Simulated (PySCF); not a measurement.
**CAlCl₂N: excited-state calculation**

- system: CAlCl₂N, SMILES N#[C][Al]([Cl])[Cl]
- method: TDA (CAM-B3LYP)/6-31G*, RKS (PySCF 2.14.0)

The geometry comes from this level: PBE0-D4/def2-TZVP.

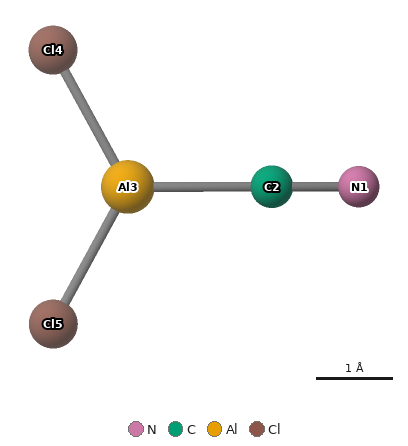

**Figure 1.** The structure as given in the input (ball-and-stick view, seen on its broad side; atoms are numbered from 1 in the order of the input). Sticks mark near contacts.

The input (calc.py)
```python
# N#[C][Al]([Cl])[Cl]
from pyscf import gto, dft, tdscf

mol = gto.Mole()
mol.atom = '''
N      2.727820    -2.761835     2.610090
C      1.459247    -1.484758     1.382713
Al    -0.639483     0.636271    -0.653656
Cl    -3.824050    -0.898943    -2.292616
Cl     0.370764     4.370181    -1.125143
'''
mol.basis = '6-31g*'
mol.verbose = 3
mol.spin = 0
mol.unit = 'bohr'
mol.max_memory = 1860
mol.build()

mf = dft.RKS(mol, xc='cam-b3lyp')
mf.conv_tol = 1e-10
mf.grids.level = 4
mf.kernel()
if not mf.converged:
    mf = mf.newton().run(mf.mo_coeff, mf.mo_occ)

energy = mf.e_tot
print('Final energy', energy)

td = tdscf.TDA(mf)
td.nstates = 1
td.kernel()
td.analyze()
roots = td.e * 27.211386
osc = td.oscillator_strength()
print('state   eV      nm      f')
for i, (w, f) in enumerate(zip(roots, osc), 1):
    print('%3d %9.4f %8.1f %9.5f' % (i, w, 1239.842 / w, f))
```

Hardware: 1 thread of Arm Neoverse V2, 24 GiB of memory available, shared host.

Command:
```bash
OMP_NUM_THREADS=1 python calc.py
```

Output
```
converged SCF energy = -1255.74879517969
Final energy -1255.7487951796938
Excitation energies (eV)
[6.21064626]

** Singlet excitation energies and oscillator strengths **
state   eV      nm      f
  1    6.2106    199.6   0.00000
```

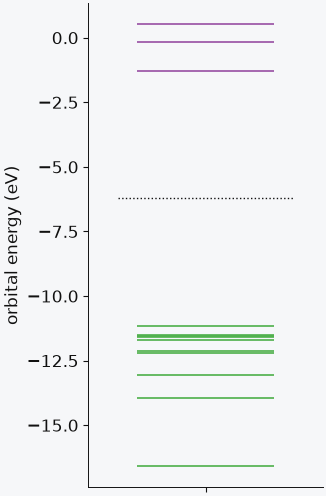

**Figure 2.** Orbital energies near the frontier; the dotted line parts filled from empty levels, and levels within 0.02 eV of each other stand side by side. Highest filled −11.16 eV, lowest empty −1.28 eV, 9.88 eV apart.

Results in brief

```tsv
quantity	value
outcome	converged
total energy	−1255.748795 hartree
basis functions	82
HOMO	−11.16 eV
LUMO	−1.28 eV
dipole moment	1.93 D
lowest excitation	6.21 eV
wall time	64 s
peak memory	0.55 GiB
```
